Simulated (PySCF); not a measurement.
**Run report: Ir²⁺, atomic calculation**

System: Ir²⁺, configuration 1s2 2s2 2p6 3s2 3p6 3d10 4s2 4p6 4d10 4f14 5s2 5p6 5d6 6s1, multiplicity 6.
Method: unrestricted B3LYP, aug-cc-pVDZ-PP with ECP60, scalar-relativistic core potential (PySCF).

**Input file**
```python
from pyscf import gto, scf, dft, mp, cc
mol = gto.M(atom="Ir 0 0 0", charge=2, spin=5, symmetry="D2h",
            basis="aug-cc-pVDZ-PP",
            ecp="aug-cc-pVDZ-PP")
mf = dft.UKS(mol, xc="B3LYP")
mf.irrep_nelec = {'Ag': (4, 1), 'B1g': (1, 1), 'B2g': (1, 0), 'B3g': (1, 0), 'B1u': (1, 1), 'B2u': (1, 1), 'B3u': (1, 1)}
mf.kernel()
```

The script is an equivalent of what the driver set up; the driver started from orbitals of its own, so the log can be shorter than this script's would be, and it computed the properties (radii, ⟨L²⟩, response) afterwards. It held the occupations shell by shell, which the script's counts by irreducible representation don't always enforce.

**Output (extracts)**
```
damping factor = 0
level_shift factor = 0
DIIS = <class 'pyscf.scf.diis.CDIIS'>
diis_start_cycle = 1
diis_space = 10
diis_damp = 0
SCF conv_tol = 1e-09
SCF conv_tol_grad = None
number electrons alpha = 10  beta = 5
XC functionals = B3LYP
    P. J. Stephens, F. J. Devlin, C. F. Chabalowski, and M. J. Frisch.,  J. Phys. Chem. 98, 11623 (1994)
cycle= 1 E= -103.390165100097  delta_E= -0.00542  |g|= 0.00696  |ddm|= 0.174
cycle= 2 E= -103.390185726435  delta_E= -2.06e-05  |g|= 0.000599  |ddm|= 0.0106
cycle= 3 E= -103.390185883018  delta_E= -1.57e-07  |g|= 0.000183  |ddm|= 0.000741
cycle= 4 E= -103.390185894094  delta_E= -1.11e-08  |g|= 5.88e-05  |ddm|= 0.00028
cycle= 5 E= -103.390185895363  delta_E= -1.27e-09  |g|= 2.09e-06  |ddm|= 6.55e-05
cycle= 6 E= -103.39018589537  delta_E= -6.65e-12  |g|= 3.52e-08  |ddm|= 6.61e-06
converged SCF energy = -103.39018589537  <S^2> = 8.7506763  2S+1 = 6.0002254
```

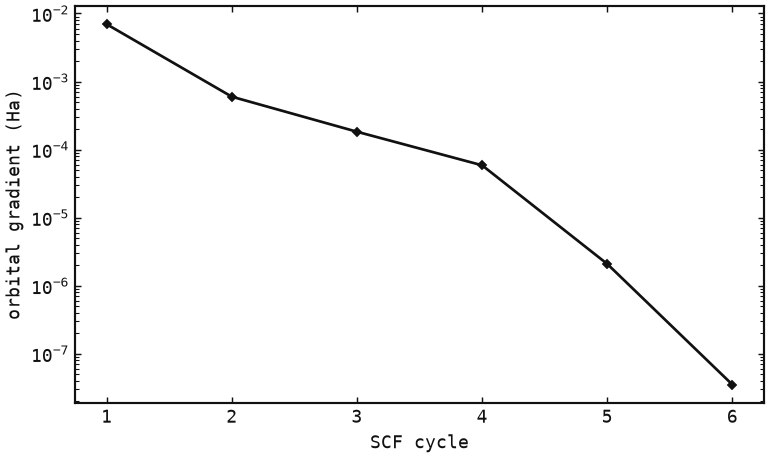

Convergence: orbital gradient against the SCF cycle. The residual falls at every step. It goes from 0.0070 to 3.5×10⁻⁸ in 6 steps.

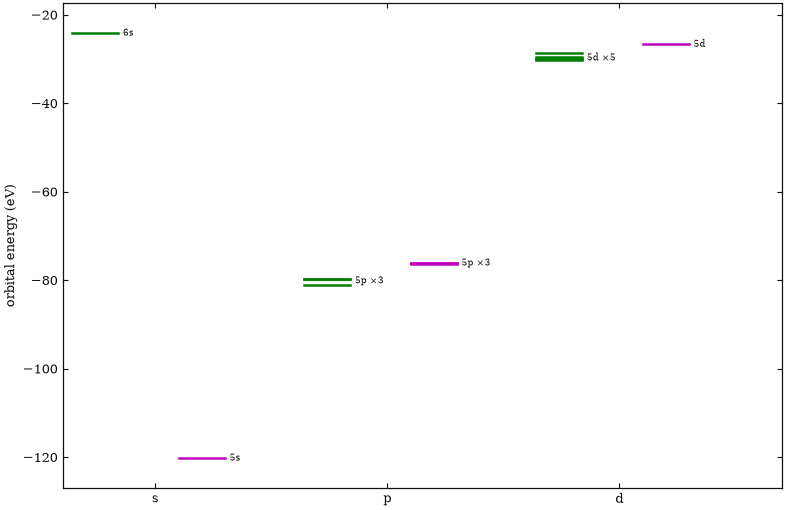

Orbital energies of the mean field, from the top down to −120.2 eV, by angular momentum, α spin at the left of each column and β at the right; ×n counts the orbitals under one label. The highest filled orbital is 6s α at −24.2 eV, the lowest empty one d β at −23.9 eV.

**Summary**

- outcome: converged
- total energy (valence electrons, under a core potential): −103.390186 hartree
- ⟨S²⟩: 8.751
- ⟨L²⟩: 6.01
- SCF iterations: 6
- hardware: 1 CPU thread, shared host
- CPU time: 1.4 s (integrals apart)

**Remarks**

This is not the ground configuration of the species.
